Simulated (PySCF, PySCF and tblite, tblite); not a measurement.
# C₄H₁₁BrSi: telling isomers apart by computed NMR, part 3 of 4

PySCF and tblite. Atoms count from 0. The steps go on from the part before.

## (10) Shieldings, isomer B, conformer 1: PBE0/pcSseg-1

What the job is given:

```
{"job": {"xc": "PBE0", "basis": "pcSseg-1", "kind": "nmr", "pop": false}, "charge": 0, "multiplicity": 1}
C     -1.169524     1.387050    -0.536689
C     -0.308898     0.139885    -0.345809
Si    -1.357359    -1.262238     0.440007
C      0.949380     0.478431     0.438056
C      2.052659    -0.553326     0.313224
Br     0.508371     0.697985     2.352701
H     -1.488448     1.784541     0.425603
H     -2.059415     1.151888    -1.116440
H     -0.618775     2.168834    -1.061754
H      0.031405    -0.183541    -1.337363
H     -0.492297    -2.277851     1.039692
H     -2.254397    -0.695274     1.441111
H     -2.123106    -1.857473    -0.657384
H      1.330224     1.462327     0.144660
H      2.917691    -0.267367     0.909344
H      1.712750    -1.531763     0.645220
H      2.362738    -0.630078    -0.728511
```

Log:

```text
coarse grid: 61656 points
cycle   1  E = -3021.7282292909  dE = -9.040e-01  |g| = 7.536e-01  |ddm| = 3.584e+00
cycle   2  E = -3021.7311956792  dE = -2.966e-03  |g| = 4.791e-01  |ddm| = 6.157e-01
cycle   3  E = -3021.7645521512  dE = -3.336e-02  |g| = 1.362e-01  |ddm| = 4.073e-01
cycle   4  E = -3021.7689336420  dE = -4.381e-03  |g| = 2.812e-02  |ddm| = 1.424e-01
cycle   5  E = -3021.7690984834  dE = -1.648e-04  |g| = 8.327e-03  |ddm| = 3.360e-02
cycle   6  E = -3021.7691149431  dE = -1.646e-05  |g| = 1.591e-03  |ddm| = 8.006e-03
cycle   7  E = -3021.7691153490  dE = -4.058e-07  |g| = 7.646e-04  |ddm| = 2.115e-03
final grid: 128928 points
cycle   8  E = -3021.7691503878  dE =  7.917e-08  |g| = 1.152e-03  |ddm| = 3.193e-03
cycle   9  E = -3021.7691499205  dE =  4.673e-07  |g| = 1.791e-03  |ddm| = 2.791e-03
cycle  10  E = -3021.7691507240  dE = -8.035e-07  |g| = 1.034e-04  |ddm| = 1.709e-03
cycle  11  E = -3021.7691507266  dE = -2.569e-09  |g| = 9.718e-06  |ddm| = 9.132e-05
cycle  12  E = -3021.7691507266  dE = -1.864e-11  |g| = 4.453e-06  |ddm| = 1.657e-05
converged SCF energy = -3021.7691507266

GIAO shielding tensors (ppm)
atom      isotropic    diamagn.    paramagn.     s11        s22        s33       span
  0 C      166.738     246.267     -79.530    149.688    163.060    187.466     37.778
  1 C      155.406     250.294     -94.888    138.215    148.404    179.598     41.383
  2 Si     421.564     879.934    -458.370    387.564    414.603    462.523     74.959
  3 C      114.733     245.729    -130.996     77.902    121.094    145.201     67.299
  4 C      157.265     246.429     -89.164    130.670    155.924    185.202     54.532
  5 Br    2206.243    3124.630    -918.387   1795.214   1870.189   2953.327   1158.113
  6 H       29.985      30.092      -0.107     25.218     30.802     33.934      8.716
  7 H       30.447      29.508       0.939     25.156     28.239     37.946     12.790
  8 H       30.472      29.881       0.591     25.891     27.413     38.110     12.219
  9 H       30.415      33.233      -2.818     25.627     28.788     36.830     11.202
 10 H       27.609      29.533      -1.924     23.389     27.066     32.373      8.984
 11 H       27.891      29.500      -1.609     24.062     27.282     32.328      8.267
 12 H       28.118      29.453      -1.335     24.603     25.443     34.308      9.704
 13 H       27.499      31.666      -4.167     24.024     25.186     33.288      9.264
 14 H       29.813      28.910       0.903     24.530     28.191     36.717     12.188
 15 H       29.609      30.072      -0.462     25.768     29.155     33.905      8.137
 16 H       30.417      29.816       0.601     25.521     27.384     38.345     12.824
```

Wall time 28 s (1 thread of Arm Neoverse V1, shared host); peak memory 1 GiB.

This run: HOMO -7.85 eV, LUMO -0.04 eV; dipole 2.15 D.

## (11) Shieldings, isomer B, conformer 2: PBE0/pcSseg-1

What the job is given:

```
{"job": {"xc": "PBE0", "basis": "pcSseg-1", "kind": "nmr", "pop": false}, "charge": 0, "multiplicity": 1}
C      0.753924    -1.277882     0.768397
C      0.541866    -0.369148    -0.439434
Si     1.480945     1.289534    -0.224545
C     -0.921841    -0.141102    -0.764400
C     -1.757404     0.442342     0.355423
Br    -1.772754    -1.861102    -1.327081
H      0.426633    -0.801102     1.689867
H      1.809990    -1.517053     0.872707
H      0.208095    -2.214094     0.650443
H      0.984160    -0.872654    -1.308302
H      1.072939     2.206488    -1.289974
H      1.167534     1.871831     1.081316
H      2.910006     0.998396    -0.312680
H     -1.008909     0.478716    -1.660081
H     -1.773865    -0.219774     1.218019
H     -1.344815     1.404425     0.655677
H     -2.783501     0.594211     0.024739
```

Log:

```text
coarse grid: 61656 points
cycle   1  E = -3021.7289458967  dE = -9.269e-01  |g| = 7.485e-01  |ddm| = 3.558e+00
cycle   2  E = -3021.7304613213  dE = -1.515e-03  |g| = 4.769e-01  |ddm| = 6.314e-01
cycle   3  E = -3021.7645635679  dE = -3.410e-02  |g| = 1.473e-01  |ddm| = 4.306e-01
cycle   4  E = -3021.7697740857  dE = -5.211e-03  |g| = 2.667e-02  |ddm| = 1.488e-01
cycle   5  E = -3021.7699063862  dE = -1.323e-04  |g| = 8.125e-03  |ddm| = 3.060e-02
cycle   6  E = -3021.7699225232  dE = -1.614e-05  |g| = 1.707e-03  |ddm| = 8.609e-03
cycle   7  E = -3021.7699230476  dE = -5.244e-07  |g| = 7.255e-04  |ddm| = 2.279e-03
final grid: 128928 points
cycle   8  E = -3021.7698980994  dE =  6.087e-08  |g| = 1.094e-03  |ddm| = 3.095e-03
cycle   9  E = -3021.7698976857  dE =  4.136e-07  |g| = 1.699e-03  |ddm| = 2.680e-03
cycle  10  E = -3021.7698983950  dE = -7.093e-07  |g| = 9.990e-05  |ddm| = 1.635e-03
cycle  11  E = -3021.7698983974  dE = -2.447e-09  |g| = 1.128e-05  |ddm| = 9.614e-05
cycle  12  E = -3021.7698983974  dE = -2.274e-11  |g| = 4.360e-06  |ddm| = 1.940e-05
converged SCF energy = -3021.7698983974

GIAO shielding tensors (ppm)
atom      isotropic    diamagn.    paramagn.     s11        s22        s33       span
  0 C      174.412     247.115     -72.703    165.409    169.959    187.869     22.461
  1 C      156.135     250.605     -94.470    137.354    156.064    174.987     37.633
  2 Si     411.757     880.335    -468.578    377.140    391.607    466.525     89.385
  3 C      115.151     245.083    -129.932     68.389    116.856    160.207     91.817
  4 C      162.702     248.055     -85.353    141.157    159.160    187.789     46.632
  5 Br    2076.700    3123.485   -1046.785   1300.180   1934.767   2995.154   1694.974
  6 H       30.734      30.958      -0.223     26.918     28.862     36.423      9.505
  7 H       30.649      29.756       0.893     25.778     28.125     38.044     12.266
  8 H       29.520      29.660      -0.140     23.076     30.961     34.522     11.446
  9 H       29.969      31.930      -1.961     25.265     29.619     35.023      9.757
 10 H       27.899      29.597      -1.698     24.181     26.181     33.334      9.153
 11 H       28.019      29.632      -1.613     24.557     26.769     32.732      8.175
 12 H       27.863      29.298      -1.435     24.300     25.553     33.735      9.435
 13 H       26.894      31.319      -4.424     21.385     26.911     32.387     11.002
 14 H       29.919      30.279      -0.360     26.801     28.869     34.088      7.287
 15 H       30.532      30.791      -0.259     24.475     29.254     37.868     13.392
 16 H       29.917      29.162       0.755     24.756     28.594     36.402     11.646
```

It took 27 s on 1 thread of Arm Neoverse V1, shared host; peak memory 1 GiB.

This run: HOMO -7.71 eV, LUMO -0.14 eV; dipole 1.95 D.

## (12) Shieldings, isomer B, conformer 3: PBE0/pcSseg-1

What the job is given:

```
{"job": {"xc": "PBE0", "basis": "pcSseg-1", "kind": "nmr", "pop": false}, "charge": 0, "multiplicity": 1}
C     -0.946009    -1.180742    -0.578750
C     -0.404670    -0.091444     0.346743
Si    -1.643923     1.370845     0.490727
C      0.954437     0.383950    -0.144767
C      2.054886    -0.660589    -0.097705
Br     1.534124     1.923408     0.954723
H     -1.929299    -1.499555    -0.241202
H     -0.301051    -2.057893    -0.594586
H     -1.042101    -0.806947    -1.596982
H     -0.265620    -0.532665     1.340639
H     -2.988604     0.808019     0.357398
H     -1.504417     2.027434     1.785525
H     -1.385682     2.296823    -0.613121
H      0.867841     0.798175    -1.152782
H      2.138697    -1.083110     0.902532
H      1.840935    -1.462959    -0.801013
H      3.013458    -0.220718    -0.367288
```

Log:

```text
coarse grid: 61656 points
cycle   1  E = -3021.7271720324  dE = -9.088e-01  |g| = 7.529e-01  |ddm| = 3.596e+00
cycle   2  E = -3021.7283722655  dE = -1.200e-03  |g| = 4.868e-01  |ddm| = 6.078e-01
cycle   3  E = -3021.7623049413  dE = -3.393e-02  |g| = 1.465e-01  |ddm| = 4.302e-01
cycle   4  E = -3021.7674151217  dE = -5.110e-03  |g| = 2.797e-02  |ddm| = 1.641e-01
cycle   5  E = -3021.7675809641  dE = -1.658e-04  |g| = 1.045e-02  |ddm| = 3.704e-02
cycle   6  E = -3021.7676075030  dE = -2.654e-05  |g| = 1.505e-03  |ddm| = 1.025e-02
cycle   7  E = -3021.7676078653  dE = -3.624e-07  |g| = 7.196e-04  |ddm| = 2.023e-03
final grid: 128928 points
cycle   8  E = -3021.7676306672  dE =  4.195e-08  |g| = 1.022e-03  |ddm| = 2.853e-03
cycle   9  E = -3021.7676303793  dE =  2.879e-07  |g| = 1.495e-03  |ddm| = 2.354e-03
cycle  10  E = -3021.7676309231  dE = -5.438e-07  |g| = 1.204e-04  |ddm| = 1.423e-03
cycle  11  E = -3021.7676309267  dE = -3.576e-09  |g| = 1.109e-05  |ddm| = 1.111e-04
cycle  12  E = -3021.7676309267  dE = -3.183e-11  |g| = 4.357e-06  |ddm| = 1.977e-05
converged SCF energy = -3021.7676309267

GIAO shielding tensors (ppm)
atom      isotropic    diamagn.    paramagn.     s11        s22        s33       span
  0 C      167.493     247.432     -79.939    154.923    162.180    185.375     30.451
  1 C      154.869     250.661     -95.793    138.147    149.673    176.786     38.638
  2 Si     406.627     879.704    -473.077    365.737    393.896    460.247     94.510
  3 C      116.698     245.699    -129.001     77.295    120.388    152.411     75.116
  4 C      158.163     246.238     -88.075    144.452    146.437    183.599     39.147
  5 Br    2067.773    3124.394   -1056.622   1470.574   1827.945   2904.800   1434.226
  6 H       30.371      30.167       0.204     25.180     28.137     37.795     12.616
  7 H       30.306      30.786      -0.480     24.676     29.529     36.712     12.036
  8 H       30.930      30.824       0.105     27.153     28.660     36.976      9.823
  9 H       30.173      32.535      -2.362     27.207     30.252     33.061      5.854
 10 H       28.121      29.435      -1.314     24.240     26.239     33.884      9.644
 11 H       27.290      29.134      -1.844     22.699     27.027     32.143      9.443
 12 H       27.845      29.246      -1.401     24.162     27.125     32.248      8.086
 13 H       27.740      31.626      -3.886     24.352     26.858     32.008      7.656
 14 H       30.286      29.756       0.530     27.232     28.137     35.489      8.258
 15 H       29.785      29.961      -0.176     23.924     28.597     36.833     12.909
 16 H       29.799      28.912       0.888     24.644     28.320     36.434     11.790
```

Run time: 27 s. Hardware: 1 thread of Arm Neoverse V1, shared host; peak memory 1 GiB.

In short: HOMO -7.84 eV, LUMO -0.09 eV; dipole 2.27 D.

## (13) Boltzmann average, isomer B: properties at PBE0/pcSseg-1

What the job is given:

```
{"job": {"study": "conf", "smiles": "C[C@H]([SiH3])[C@H](C)Br", "search": {"seed": 3463, "n_embed": 60, "ff_keep": 14, "window": 2.5, "nmax": 6, "temps": [250, 298.15, 350], "t_ref": 298.15, "order": 0.002}, "level": {"nmr": {"xc": "PBE0", "basis": "pcSseg-1"}}, "kind": "conf"}, "charge": 0, "multiplicity": 1}
C      0.753924    -1.277882     0.768397
C      0.541866    -0.369148    -0.439434
Si     1.480945     1.289534    -0.224545
C     -0.921841    -0.141102    -0.764400
C     -1.757404     0.442342     0.355423
Br    -1.772754    -1.861102    -1.327081
H      0.426633    -0.801102     1.689867
H      1.809990    -1.517053     0.872707
H      0.208095    -2.214094     0.650443
H      0.984160    -0.872654    -1.308302
H      1.072939     2.206488    -1.289974
H      1.167534     1.871831     1.081316
H      2.910006     0.998396    -0.312680
H     -1.008909     0.478716    -1.660081
H     -1.773865    -0.219774     1.218019
H     -1.344815     1.404425     0.655677
H     -2.783501     0.594211     0.024739
```

Log:

```text
conformer  sym    E(xTB)   E(DFT)   G(298.15 K)  weight  dipole/D
    1     C1      0.000    0.306    0.506   0.2871    2.153
    2     C1      0.368    0.000    0.000   0.6740    1.954
    3     C1      0.669    1.499    1.690   0.0389    2.274

mean shielding (ppm) by class
class atoms           250 K   298.15 K      350 K
  0 C  0            172.166     171.94    171.744
  1 C  1            155.907    155.876    155.848
  2 Si 2            414.284    414.373    414.399
  3 C  3            115.076    115.091    115.111
  4 C  4             161.12    160.964    160.831
  5 Br 5           2111.528    2113.55   2114.835
  6 H  6,7,8         30.307      30.31     30.314
  7 H  9             30.095     30.105     30.113
  8 H  10,11,12      27.908     27.905     27.901
  9 H  13            27.079     27.101     27.121
 10 H  14,15,16      30.071     30.066     30.061
```

The search (ETKDG and KDG, MMFF94s, GFN2-xTB) embedded 60 structures, kept 3 distinct ones after the force field and 3 after xTB; 3 were carried on (window 2.5 kcal/mol at the search's own energies). Energies: PBE0/pcSseg-1 with D3(BJ).

The conformers at 298 K:

```
no.  group  mirror pair  ΔE xTB  ΔE DFT    ΔG  weight (%)  μ (D)  Si2–C1–C3–Br5 (°)     A, B, C (GHz)
  1     C1           no    0.00    0.31  0.51        28.7   2.15                -48  2.22, 1.22, 1.15
  2     C1           no    0.37    0.00  0.00        67.4   1.95                169  3.56, 0.84, 0.80
  3     C1           no    0.67    1.50  1.69         3.9   2.27                 50  2.33, 1.31, 0.88
```

Energies in kcal/mol. ΔG holds xTB vibrations and rotation, symmetry numbers and mirror pairs.

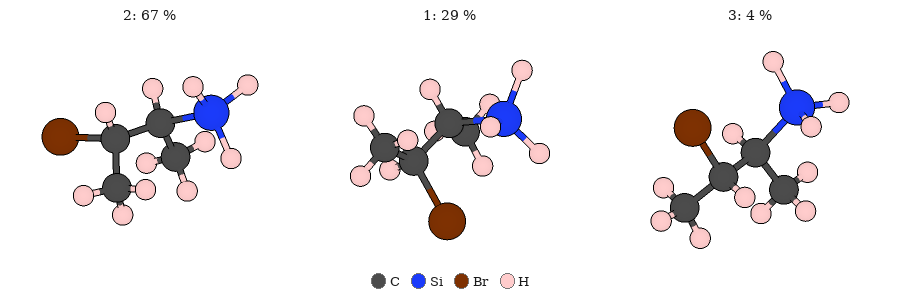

The conformers with their weights.

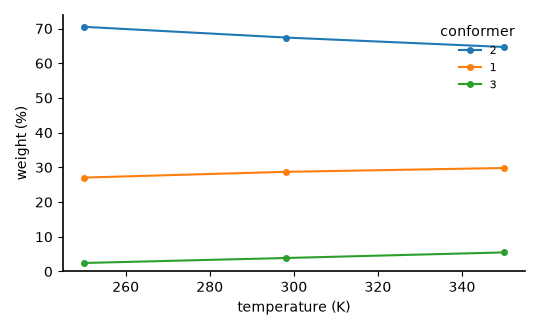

Weights against temperature.

Other ways of weighting, at the same temperature:

```
                                  scheme    2   1   3  mean μ (D)
                         DFT free energy   67  29   4        2.02
            DFT energy, symmetry counted   60  36   5        2.04
                        DFT energy alone   60  36   5        2.04
            xTB energy, symmetry counted   29  54  17        2.12
                         xTB free energy   36  48  16        2.10
                   lowest conformer only  100   0   0        1.95
                           equal weights   33  33  33        2.13
conformers found from three starts alone   70  30   0        2.01
```

Shifts against references run at the same level (13C TMS 186.9, 1H TMS 31.72, 29Si TMS 349.2, 79Br HBr 2622 ppm of shielding), by class of atoms, at 298 K:

```
        atoms                         environment  no. 2  no. 1  no. 3  average
           C3                 sp3 CH bonded to Br   71.8   72.2   70.2     71.8
           C1                 sp3 CH bonded to Si   30.8   31.5   32.1     31.0
           C4                       methyl carbon   24.2   29.7   28.8     26.0
           C0                       methyl carbon   12.5   20.2   19.4     15.0
          H13  hydrogen on an sp3 CH bonded to Br   4.82   4.22   3.98     4.62
H10, H11, H12   hydrogen on a silicon bonded to C   3.79   3.84   3.96     3.81
H14, H15, H16         hydrogen on a methyl carbon   1.59   1.77   1.76     1.65
           H9  hydrogen on an sp3 CH bonded to Si   1.75   1.30   1.54     1.61
   H6, H7, H8         hydrogen on a methyl carbon   1.42   1.42   1.18     1.41
          Si2            silicon bonded to C, 3 H  -62.6  -72.4  -57.5    -65.2
          Br5                 bromine bonded to C    545    416    554      508
```

Effective distances for nuclear Overhauser effects, ⟨r⁻⁶⟩^(−1/6) over all pairs of two classes (Å): H9···H13 2.48; H6···H9 2.58; H13···H14 2.60; H9···H10 3.10; H6···H13 3.18; H9···H14 3.22; H6···H14 3.23; H10···H13 3.33.

## (14) Shieldings, isomer A, conformer 1: mPW1PW91/pcSseg-1 in acetone

What the job is given:

```
{"job": {"xc": "mPW1PW91", "basis": "pcSseg-1", "solvent": "acetone", "kind": "nmr", "pop": false}, "charge": 0, "multiplicity": 1}
C     -1.753858    -0.725034     0.447729
C     -0.494982    -0.251943    -0.277598
Si    -0.613414     1.638219    -0.594199
C      0.752422    -0.614267     0.501333
C      2.048745    -0.135478    -0.119861
Br     0.895025    -2.601863     0.683941
H     -1.732622    -1.802496     0.609562
H     -2.642067    -0.493052    -0.135440
H     -1.846312    -0.238710     1.418234
H     -0.449965    -0.760468    -1.247798
H     -0.335476     2.340223     0.660774
H      0.345709     2.042206    -1.622450
H     -1.972898     1.924948    -1.046824
H      0.671239    -0.270486     1.535206
H      2.905379    -0.530439     0.424022
H      2.119526    -0.461349    -1.156342
H      2.096552     0.952021    -0.090198
```

Log:

```text
coarse grid: 61656 points
cycle   1  E = -3022.5232421982  dE = -9.303e-01  |g| = 7.383e-01  |ddm| = 3.556e+00
cycle   2  E = -3022.5268404197  dE = -3.598e-03  |g| = 4.584e-01  |ddm| = 5.810e-01
cycle   3  E = -3022.5579513648  dE = -3.111e-02  |g| = 1.334e-01  |ddm| = 3.867e-01
cycle   4  E = -3022.5621655573  dE = -4.214e-03  |g| = 2.384e-02  |ddm| = 1.279e-01
cycle   5  E = -3022.5622807895  dE = -1.152e-04  |g| = 7.274e-03  |ddm| = 2.572e-02
cycle   6  E = -3022.5622935523  dE = -1.276e-05  |g| = 1.270e-03  |ddm| = 6.781e-03
cycle   7  E = -3022.5622937980  dE = -2.456e-07  |g| = 6.442e-04  |ddm| = 1.700e-03
final grid: 128928 points
cycle   8  E = -3022.5622701500  dE =  4.031e-08  |g| = 9.250e-04  |ddm| = 2.465e-03
cycle   9  E = -3022.5622699170  dE =  2.330e-07  |g| = 1.356e-03  |ddm| = 1.998e-03
cycle  10  E = -3022.5622703574  dE = -4.404e-07  |g| = 6.059e-05  |ddm| = 1.178e-03
cycle  11  E = -3022.5622703582  dE = -8.822e-10  |g| = 8.208e-06  |ddm| = 5.743e-05
converged SCF energy = -3022.5622703582

GIAO shielding tensors (ppm)
atom      isotropic    diamagn.    paramagn.     s11        s22        s33       span
  0 C      164.510     246.662     -82.153    147.647    160.757    185.125     37.478
  1 C      153.438     251.367     -97.929    139.328    147.412    173.574     34.246
  2 Si     410.367     880.597    -470.230    374.257    397.103    459.741     85.483
  3 C      107.453     246.339    -138.886     53.902    116.441    152.016     98.114
  4 C      154.887     247.307     -92.421    132.448    151.806    180.406     47.957
  5 Br    2145.718    3124.499    -978.781   1647.202   1801.871   2988.081   1340.879
  6 H       29.696      29.899      -0.203     23.264     31.868     33.955     10.690
  7 H       30.478      29.714       0.763     25.374     28.045     38.014     12.640
  8 H       30.736      30.244       0.493     27.319     28.084     36.806      9.487
  9 H       30.226      32.362      -2.136     27.387     29.518     33.773      6.386
 10 H       28.121      29.926      -1.805     24.861     26.482     33.021      8.160
 11 H       27.755      29.862      -2.107     23.572     26.651     33.041      9.469
 12 H       28.108      29.729      -1.621     24.259     26.287     33.776      9.517
 13 H       27.300      31.409      -4.110     23.339     26.163     32.397      9.058
 14 H       29.676      29.084       0.593     24.122     28.764     36.142     12.021
 15 H       29.890      30.120      -0.230     27.233     27.760     34.677      7.444
 16 H       30.070      30.169      -0.100     24.261     29.083     36.865     12.604
```

Wall time 27 s (1 thread of Arm Neoverse V1, shared host); peak memory 1 GiB.

This run: HOMO -7.89 eV, LUMO -0.14 eV; dipole 2.69 D.

## (15) Single-point energy, isomer A, conformer 1: PBE/pcseg-1 in acetone

Changed since step 14:

```diff
@@ -1,2 +1,2 @@
-{"job": {"xc": "mPW1PW91", "basis": "pcSseg-1", "solvent": "acetone", "kind": "nmr", "pop": false}, "charge": 0, "multiplicity": 1}
+{"job": {"xc": "PBE", "basis": "pcseg-1", "solvent": "acetone", "kind": "sp"}, "charge": 0, "multiplicity": 1}
 C     -1.753858    -0.725034     0.447729
```

Log:

```text
coarse grid: 61656 points
cycle   1  E = -3021.5312025523  dE = -9.495e-01  |g| = 4.771e-01  |ddm| = 3.955e+00
cycle   2  E = -3021.4525850967  dE =  7.862e-02  |g| = 7.167e-01  |ddm| = 1.251e+00
cycle   3  E = -3021.5935580983  dE = -1.410e-01  |g| = 8.749e-02  |ddm| = 8.156e-01
cycle   4  E = -3021.5952969053  dE = -1.739e-03  |g| = 4.358e-02  |ddm| = 1.559e-01
cycle   5  E = -3021.5957804443  dE = -4.835e-04  |g| = 7.931e-03  |ddm| = 4.657e-02
cycle   6  E = -3021.5957939786  dE = -1.353e-05  |g| = 3.260e-03  |ddm| = 1.117e-02
cycle   7  E = -3021.5957966616  dE = -2.683e-06  |g| = 6.409e-04  |ddm| = 3.583e-03
final grid: 128928 points
cycle   8  E = -3021.5957813809  dE =  4.215e-08  |g| = 9.633e-04  |ddm| = 3.633e-03
cycle   9  E = -3021.5957809343  dE =  4.466e-07  |g| = 1.614e-03  |ddm| = 2.952e-03
cycle  10  E = -3021.5957816287  dE = -6.944e-07  |g| = 1.674e-04  |ddm| = 1.773e-03
cycle  11  E = -3021.5957816357  dE = -7.032e-09  |g| = 3.117e-05  |ddm| = 2.005e-04
cycle  12  E = -3021.5957816360  dE = -2.738e-10  |g| = 5.358e-06  |ddm| = 4.270e-05
converged SCF energy = -3021.5957816360
```

Run time: 10 s. Hardware: 1 thread of Arm Neoverse V1, shared host; peak memory 0.67 GiB.

In short: HOMO -6.52 eV, LUMO -1.06 eV; dipole 2.46 D.

(Part 3 of 4 ends here.)
